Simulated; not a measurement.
# A Zn vacancy in wurtzite ZnO, 95 atoms, charge −2

How high is the barrier for this jump? The start is relaxed, a band joins it to the far end, and PBEsol and HSE06 are the levels used.

Program: an electronic-structure code, PAW, plane waves. These are calculated values, not measurements.

### 1 The starting cell

95 atoms (47 Zn, 48 O); a = 9.690 Å, b = 11.189 Å, c = 10.429 Å, α = 90.00°, β = 90.00°, γ = 90.00°. All atoms were shaken off their sites by about 0.02 Å along each axis. Defect site 1: (0.500, 0.417, 0.499).

Steps to follow: (2) PBEsol relaxation at the single k point (¼, ¼, ¼), on 1 × NVIDIA GB200 with 8 threads of Arm Neoverse-V2; (3) HSE06 single point at the single k point (¼, ¼, ¼), on 1 × NVIDIA GB200 with 8 threads of Arm Neoverse-V2; (4) PBEsol band at the single k point (¼, ¼, ¼), on 1 × NVIDIA GB200 with 8 threads of Arm Neoverse-V2; (5) HSE06 single point at the single k point (¼, ¼, ¼), on 1 × NVIDIA GB200 with 8 threads of Arm Neoverse-V2.

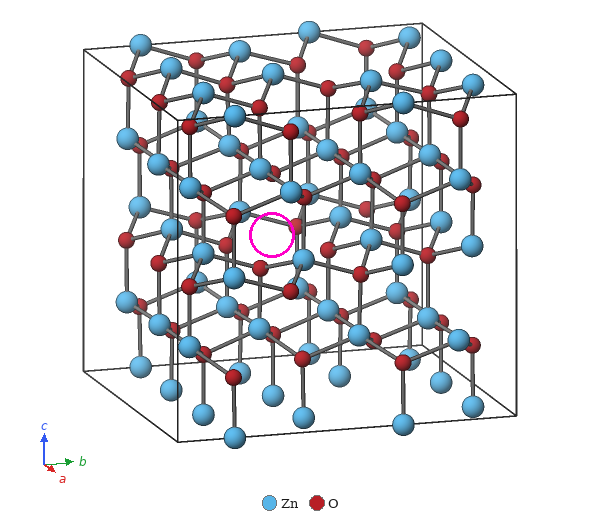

Start, viewed slightly off an axis; zinc blue, oxygen red. Rings mark the defect. Atoms on faces are repeated.

### 2 Relaxation of the positions (PBEsol)

Input file in.yaml:

```yaml
crystal:
  lattice:
    - [9.689772, 0.000000, 0.000000]
    - [0.000000, 11.188785, 0.000000]
    - [0.000000, 0.000000, 10.429038]
  atoms:
    - { symbol: Zn, position: [0.168866, 0.081130, 0.245727] }
    - { symbol: Zn, position: [0.170372, 0.082829, 0.753776] }
    - { symbol: Zn, position: [0.004745, 0.333090, 0.250456] }
    - { symbol: Zn, position: [0.000887, 0.334427, 0.750372] }
    - { symbol: Zn, position: [0.504319, 0.084137, 0.248987] }
    - { symbol: Zn, position: [0.501226, 0.081815, 0.747200] }
    - { symbol: Zn, position: [0.335941, 0.330908, 0.247210] }
    - { symbol: Zn, position: [0.335702, 0.337443, 0.747971] }
    - { symbol: Zn, position: [0.171286, 0.584377, 0.248685] }
    - { symbol: Zn, position: [0.163866, 0.587151, 0.746276] }
    - { symbol: Zn, position: [0.994797, 0.831461, 0.248196] }
    - { symbol: Zn, position: [0.003554, 0.833453, 0.749775] }
    - { symbol: Zn, position: [0.832766, 0.081449, 0.252655] }
    - { symbol: Zn, position: [0.831760, 0.083853, 0.746555] }
    - { symbol: Zn, position: [0.669122, 0.333068, 0.252307] }
    - { symbol: Zn, position: [0.669030, 0.336094, 0.748791] }
    - { symbol: Zn, position: [0.500241, 0.583144, 0.252287] }
    - { symbol: Zn, position: [0.497989, 0.581439, 0.750276] }
    - { symbol: Zn, position: [0.329451, 0.833885, 0.248150] }
    - { symbol: Zn, position: [0.332449, 0.833251, 0.747901] }
    - { symbol: Zn, position: [0.833063, 0.581613, 0.248138] }
    - { symbol: Zn, position: [0.833248, 0.585328, 0.749687] }
    - { symbol: Zn, position: [0.666925, 0.831752, 0.244263] }
    - { symbol: Zn, position: [0.664835, 0.837424, 0.750154] }
    - { symbol: Zn, position: [0.999036, 0.166535, 0.496556] }
    - { symbol: Zn, position: [0.998431, 0.169237, 0.999341] }
    - { symbol: Zn, position: [0.331360, 0.168465, 0.500368] }
    - { symbol: Zn, position: [0.331883, 0.166581, 0.001016] }
    - { symbol: Zn, position: [0.166785, 0.414637, 0.498495] }
    - { symbol: Zn, position: [0.164310, 0.415619, 0.996660] }
    - { symbol: Zn, position: [0.998041, 0.664251, 0.496528] }
    - { symbol: Zn, position: [0.998773, 0.666706, 0.999701] }
    - { symbol: Zn, position: [0.668959, 0.167646, 0.499741] }
    - { symbol: Zn, position: [0.666060, 0.168796, 0.998062] }
    - { symbol: Zn, position: [0.500458, 0.420260, 0.999980] }
    - { symbol: Zn, position: [0.333431, 0.665846, 0.498436] }
    - { symbol: Zn, position: [0.333169, 0.663556, 0.004215] }
    - { symbol: Zn, position: [0.165060, 0.916638, 0.495207] }
    - { symbol: Zn, position: [0.164547, 0.916591, 0.998184] }
    - { symbol: Zn, position: [0.832520, 0.417939, 0.495924] }
    - { symbol: Zn, position: [0.829364, 0.419259, 0.004006] }
    - { symbol: Zn, position: [0.666359, 0.664060, 0.501934] }
    - { symbol: Zn, position: [0.666408, 0.663449, 0.995328] }
    - { symbol: Zn, position: [0.502253, 0.916070, 0.500023] }
    - { symbol: Zn, position: [0.502569, 0.915913, 0.001094] }
    - { symbol: Zn, position: [0.832063, 0.915905, 0.498120] }
    - { symbol: Zn, position: [0.831175, 0.918741, 0.998078] }
    - { symbol: O, position: [0.000404, 0.164447, 0.187711] }
    - { symbol: O, position: [0.000093, 0.165228, 0.688703] }
    - { symbol: O, position: [0.336557, 0.168354, 0.187891] }
    - { symbol: O, position: [0.331299, 0.166184, 0.689963] }
    - { symbol: O, position: [0.166129, 0.418472, 0.186539] }
    - { symbol: O, position: [0.164344, 0.418286, 0.686741] }
    - { symbol: O, position: [0.996827, 0.666066, 0.192007] }
    - { symbol: O, position: [0.999205, 0.663217, 0.687107] }
    - { symbol: O, position: [0.667671, 0.168107, 0.185947] }
    - { symbol: O, position: [0.666972, 0.168701, 0.687906] }
    - { symbol: O, position: [0.499303, 0.419783, 0.190057] }
    - { symbol: O, position: [0.500034, 0.418639, 0.690402] }
    - { symbol: O, position: [0.331125, 0.667045, 0.189882] }
    - { symbol: O, position: [0.333889, 0.667933, 0.685691] }
    - { symbol: O, position: [0.168154, 0.918540, 0.184615] }
    - { symbol: O, position: [0.164648, 0.920271, 0.686183] }
    - { symbol: O, position: [0.834575, 0.414336, 0.188277] }
    - { symbol: O, position: [0.833522, 0.418852, 0.690678] }
    - { symbol: O, position: [0.669386, 0.670005, 0.188318] }
    - { symbol: O, position: [0.666576, 0.669066, 0.687264] }
    - { symbol: O, position: [0.502484, 0.915017, 0.186964] }
    - { symbol: O, position: [0.501673, 0.916382, 0.687680] }
    - { symbol: O, position: [0.832815, 0.916388, 0.189768] }
    - { symbol: O, position: [0.834251, 0.917983, 0.688289] }
    - { symbol: O, position: [0.165600, 0.080657, 0.437219] }
    - { symbol: O, position: [0.165724, 0.087346, 0.939907] }
    - { symbol: O, position: [0.996896, 0.334182, 0.440623] }
    - { symbol: O, position: [0.999975, 0.333256, 0.937945] }
    - { symbol: O, position: [0.498582, 0.083364, 0.438676] }
    - { symbol: O, position: [0.500805, 0.084847, 0.939038] }
    - { symbol: O, position: [0.332525, 0.330186, 0.437580] }
    - { symbol: O, position: [0.336265, 0.330104, 0.937257] }
    - { symbol: O, position: [0.168174, 0.582450, 0.439789] }
    - { symbol: O, position: [0.163005, 0.586769, 0.939584] }
    - { symbol: O, position: [0.006010, 0.834772, 0.436692] }
    - { symbol: O, position: [0.999823, 0.834920, 0.936152] }
    - { symbol: O, position: [0.831485, 0.081609, 0.439869] }
    - { symbol: O, position: [0.836245, 0.081134, 0.937899] }
    - { symbol: O, position: [0.670646, 0.335729, 0.440481] }
    - { symbol: O, position: [0.668167, 0.333331, 0.938513] }
    - { symbol: O, position: [0.498109, 0.584220, 0.438780] }
    - { symbol: O, position: [0.498433, 0.583770, 0.941276] }
    - { symbol: O, position: [0.330109, 0.833238, 0.439697] }
    - { symbol: O, position: [0.332668, 0.832596, 0.936753] }
    - { symbol: O, position: [0.837473, 0.585572, 0.438227] }
    - { symbol: O, position: [0.835655, 0.583694, 0.938797] }
    - { symbol: O, position: [0.663499, 0.831915, 0.438107] }
    - { symbol: O, position: [0.664555, 0.835116, 0.941113] }
  symmetry: { detect: false }
kpoints:
  mp_grid: { grid: [1, 1, 1], shift: [0.25, 0.25, 0.25] }
hamiltonian:
  xc: pbesol
total_charge: -2
scf:
  occupations: { method: fermi_dirac, width: 0.01 }
relax:
  f_tol: 0.03
  max_steps: 80
  escape_saddle: false
  adjacent_minimum: "off"
output:
  forces: true
  eigenvalues: true
  populations: true
  charged_corrections: { epsilon: 8.3 }
```

Started as:

```sh
dft run in.yaml --threads 8 --pin off --max-ram 118750MiB --runs-dir r --events-out ev --progress --plain --backend cuda --devices 0, --max-vram 170GiB
```

Only the run's report was kept, not its log:

```csv
item,value
plane waves,22135
k points,1
bands,522
electrons,854
SCF iterations of the last step,8
free energy (eV),-181121.7286
E at zero smearing (eV),-181121.7286
Fermi energy (eV),7.978
largest force (eV/Å),0.006 on atom 46
monopole term (eV),0.940
```

It took 5.2 s on 1 × NVIDIA GB200 with 8 threads of Arm Neoverse-V2, shared host; peak host memory 2 GiB.

Recorded steps of the relaxation:

```
accepted step  energy change (eV)  largest force component (eV/Å)  SCF cycles
            1               0.000                           1.363           8
            2              -0.799                           0.885           6
            3              -1.301                           0.244           6
            4              -1.358                           0.092           7
            5              -1.368                           0.005           8
```

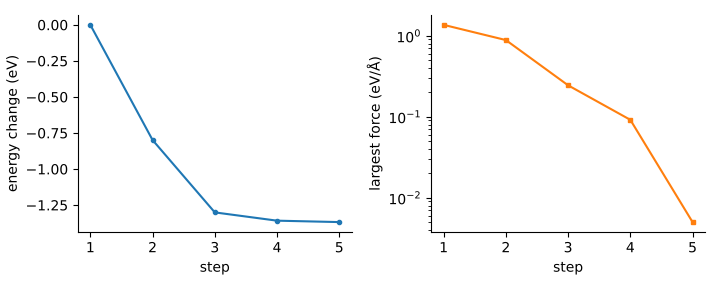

Energy and largest force component along the relaxation.

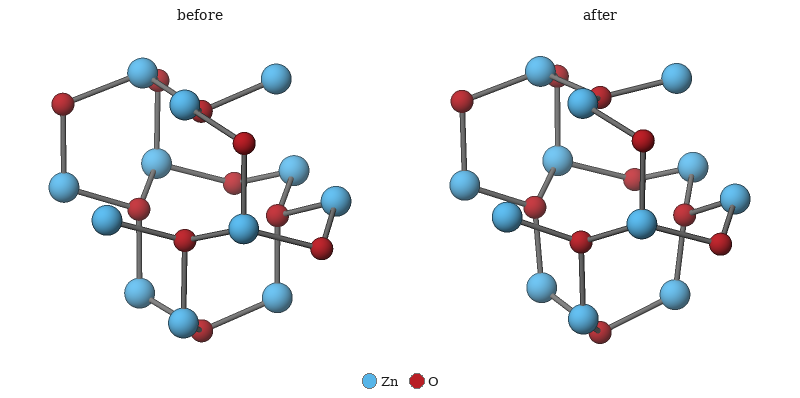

The atoms within about 4 Å of the defect, before and after.

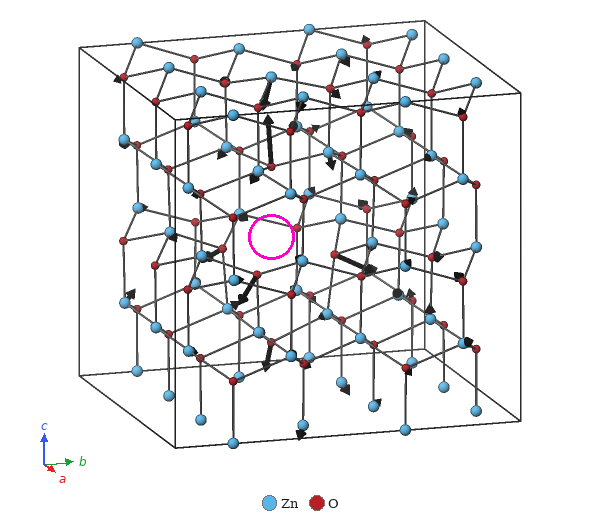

The relaxed cell; black arrows show the larger shifts of the atoms, drawn 7 times longer.

The shell about the vacant site (Å):

```
atom  before (Å)  after (Å)  own shift (Å)
 O78       1.996      2.139          0.146
 O86       1.982      2.140          0.174
 O88       1.978      2.175          0.199
 O59       1.993      2.233          0.240
Zn16       3.204      3.145          0.075
 Zn8       3.170      3.145          0.066
Zn18       3.202      3.150          0.078
 Zn7       3.218      3.162          0.068
```

At the single k point (¼, ¼, ¼) the filled levels end at 7.228 eV and the empty ones begin at 8.728 eV, a spacing of 1.50 eV.

### 3 Single point with HSE06

Input file in.yaml:

```yaml
crystal:
  lattice:
    - [9.689772, 0.000000, 0.000000]
    - [0.000000, 11.188785, 0.000000]
    - [0.000000, 0.000000, 10.429038]
  atoms:
    - { symbol: Zn, position: [0.168210, 0.085587, 0.251812] }
    - { symbol: Zn, position: [0.166312, 0.084223, 0.749132] }
    - { symbol: Zn, position: [0.000027, 0.335346, 0.252118] }
    - { symbol: Zn, position: [0.000123, 0.334162, 0.747519] }
    - { symbol: Zn, position: [0.500129, 0.083561, 0.250393] }
    - { symbol: Zn, position: [0.500113, 0.084054, 0.747888] }
    - { symbol: Zn, position: [0.337821, 0.335682, 0.250913] }
    - { symbol: Zn, position: [0.334697, 0.333818, 0.743078] }
    - { symbol: Zn, position: [0.167397, 0.582713, 0.249975] }
    - { symbol: Zn, position: [0.167663, 0.582806, 0.748375] }
    - { symbol: Zn, position: [0.000107, 0.834120, 0.250838] }
    - { symbol: Zn, position: [0.000082, 0.832780, 0.751392] }
    - { symbol: Zn, position: [0.832099, 0.085494, 0.251786] }
    - { symbol: Zn, position: [0.833930, 0.084177, 0.749096] }
    - { symbol: Zn, position: [0.662496, 0.335575, 0.250815] }
    - { symbol: Zn, position: [0.665364, 0.333726, 0.742968] }
    - { symbol: Zn, position: [0.500090, 0.579071, 0.250845] }
    - { symbol: Zn, position: [0.499961, 0.582693, 0.743148] }
    - { symbol: Zn, position: [0.333595, 0.831480, 0.251708] }
    - { symbol: Zn, position: [0.333322, 0.833868, 0.749432] }
    - { symbol: Zn, position: [0.832669, 0.582711, 0.249957] }
    - { symbol: Zn, position: [0.832429, 0.582826, 0.748332] }
    - { symbol: Zn, position: [0.666621, 0.831496, 0.251628] }
    - { symbol: Zn, position: [0.666826, 0.833800, 0.749329] }
    - { symbol: Zn, position: [0.999935, 0.170449, 0.497284] }
    - { symbol: Zn, position: [0.999992, 0.167956, 0.000564] }
    - { symbol: Zn, position: [0.335309, 0.170119, 0.497198] }
    - { symbol: Zn, position: [0.333430, 0.167081, 0.998705] }
    - { symbol: Zn, position: [0.172727, 0.416407, 0.497133] }
    - { symbol: Zn, position: [0.166968, 0.416409, 0.998782] }
    - { symbol: Zn, position: [0.999945, 0.666000, 0.500270] }
    - { symbol: Zn, position: [0.999910, 0.665934, 0.000600] }
    - { symbol: Zn, position: [0.664648, 0.170123, 0.497149] }
    - { symbol: Zn, position: [0.666570, 0.167070, 0.998677] }
    - { symbol: Zn, position: [0.499948, 0.416929, 0.986269] }
    - { symbol: Zn, position: [0.335907, 0.663793, 0.497960] }
    - { symbol: Zn, position: [0.333537, 0.666688, 0.998865] }
    - { symbol: Zn, position: [0.165506, 0.917444, 0.500788] }
    - { symbol: Zn, position: [0.166680, 0.917326, 0.001389] }
    - { symbol: Zn, position: [0.827090, 0.416465, 0.497286] }
    - { symbol: Zn, position: [0.832830, 0.416441, 0.998640] }
    - { symbol: Zn, position: [0.663961, 0.663735, 0.497931] }
    - { symbol: Zn, position: [0.666266, 0.666719, 0.998790] }
    - { symbol: Zn, position: [0.499973, 0.914223, 0.498649] }
    - { symbol: Zn, position: [0.499966, 0.916748, 0.000563] }
    - { symbol: Zn, position: [0.834289, 0.917409, 0.500787] }
    - { symbol: Zn, position: [0.833229, 0.917325, 0.001286] }
    - { symbol: O, position: [0.000135, 0.167525, 0.189661] }
    - { symbol: O, position: [0.000093, 0.167043, 0.688309] }
    - { symbol: O, position: [0.334305, 0.165557, 0.186831] }
    - { symbol: O, position: [0.332680, 0.164787, 0.688117] }
    - { symbol: O, position: [0.166037, 0.417541, 0.186776] }
    - { symbol: O, position: [0.165716, 0.417378, 0.688044] }
    - { symbol: O, position: [0.000070, 0.667576, 0.189580] }
    - { symbol: O, position: [0.000084, 0.667063, 0.690030] }
    - { symbol: O, position: [0.665987, 0.165467, 0.186802] }
    - { symbol: O, position: [0.667578, 0.164736, 0.688078] }
    - { symbol: O, position: [0.500111, 0.417009, 0.177960] }
    - { symbol: O, position: [0.500070, 0.417119, 0.713340] }
    - { symbol: O, position: [0.331943, 0.666968, 0.186854] }
    - { symbol: O, position: [0.331928, 0.668731, 0.688578] }
    - { symbol: O, position: [0.167026, 0.917552, 0.190302] }
    - { symbol: O, position: [0.165624, 0.916810, 0.690750] }
    - { symbol: O, position: [0.834131, 0.417579, 0.186677] }
    - { symbol: O, position: [0.834486, 0.417356, 0.688152] }
    - { symbol: O, position: [0.668191, 0.666969, 0.186796] }
    - { symbol: O, position: [0.668181, 0.668647, 0.688520] }
    - { symbol: O, position: [0.500109, 0.915662, 0.189629] }
    - { symbol: O, position: [0.500095, 0.916502, 0.689085] }
    - { symbol: O, position: [0.833230, 0.917484, 0.190193] }
    - { symbol: O, position: [0.834540, 0.916767, 0.690752] }
    - { symbol: O, position: [0.164750, 0.082140, 0.440179] }
    - { symbol: O, position: [0.165520, 0.083044, 0.938868] }
    - { symbol: O, position: [0.999904, 0.336487, 0.440035] }
    - { symbol: O, position: [0.999912, 0.333349, 0.937316] }
    - { symbol: O, position: [0.499992, 0.080581, 0.439324] }
    - { symbol: O, position: [0.499970, 0.082529, 0.937688] }
    - { symbol: O, position: [0.320212, 0.325861, 0.430964] }
    - { symbol: O, position: [0.329673, 0.331412, 0.937273] }
    - { symbol: O, position: [0.165567, 0.584840, 0.438975] }
    - { symbol: O, position: [0.166043, 0.583888, 0.937991] }
    - { symbol: O, position: [0.999946, 0.832784, 0.439986] }
    - { symbol: O, position: [0.999975, 0.833332, 0.940832] }
    - { symbol: O, position: [0.835245, 0.082054, 0.440141] }
    - { symbol: O, position: [0.834455, 0.083046, 0.938829] }
    - { symbol: O, position: [0.679837, 0.325795, 0.430892] }
    - { symbol: O, position: [0.670146, 0.331377, 0.937220] }
    - { symbol: O, position: [0.499888, 0.600208, 0.430478] }
    - { symbol: O, position: [0.499898, 0.587611, 0.937288] }
    - { symbol: O, position: [0.330527, 0.835324, 0.440155] }
    - { symbol: O, position: [0.332713, 0.834639, 0.939061] }
    - { symbol: O, position: [0.834353, 0.584811, 0.438942] }
    - { symbol: O, position: [0.833757, 0.583921, 0.937958] }
    - { symbol: O, position: [0.669320, 0.835230, 0.440110] }
    - { symbol: O, position: [0.667165, 0.834648, 0.938986] }
  symmetry: { detect: false }
kpoints:
  mp_grid: { grid: [1, 1, 1], shift: [0.25, 0.25, 0.25] }
hamiltonian:
  xc: hse06
total_charge: -2
scf:
  occupations: { method: fermi_dirac, width: 0.01 }
output:
  forces: true
  eigenvalues: true
  populations: true
  charged_corrections: { epsilon: 8.3 }
  eigenstates: { kpoints: [[0.25, 0.25, 0.25]], e_range: [-6.0, 6.0], localisation: true }
```

Started as:

```sh
dft run in.yaml --threads 8 --pin off --max-ram 118750MiB --runs-dir r --events-out ev --progress --plain --backend cuda --devices 0, --max-vram 170GiB
```

The log of this run was not kept. Its report gave:

```csv
item,value
plane waves,22135
k points,1
bands,522
electrons,854
SCF iterations,22
outer exchange loops,3
free energy (eV),-183223.1019
E at zero smearing (eV),-183223.1019
Fermi energy (eV),7.729
largest force (eV/Å),0.067 on atom 78
monopole term (eV),0.940
```

It took 36 s on 1 × NVIDIA GB200 with 8 threads of Arm Neoverse-V2, shared host; peak host memory 4.7 GiB.

At the single k point (¼, ¼, ¼) the filled levels end at 6.160 eV and the empty ones begin at 9.298 eV, a spacing of 3.14 eV.

The states next to the gap (eigenstates.tsv), from the top filled level:

```
level (eV)  spin  filling  atoms sharing it  main element  its share  largest atom
     -0.58  both     2.00              35.3             O       0.73    O59 (0.11)
     -0.51  both     2.00              17.6             O       0.77    O86 (0.16)
     -0.46  both     2.00              33.2             O       0.75             –
     -0.43  both     2.00              37.9             O       0.75             –
     -0.23  both     2.00               6.8             O       0.83    O59 (0.33)
     -0.14  both     2.00               7.7             O       0.82    O88 (0.32)
      0.00  both     2.00               6.9             O       0.83    O86 (0.30)
      3.14  both     0.00              92.9             O       0.52             –
```

Forces by HSE06 reach 0.07 eV/Å at most on these atoms (on O78).

[end of part 1 of 2]
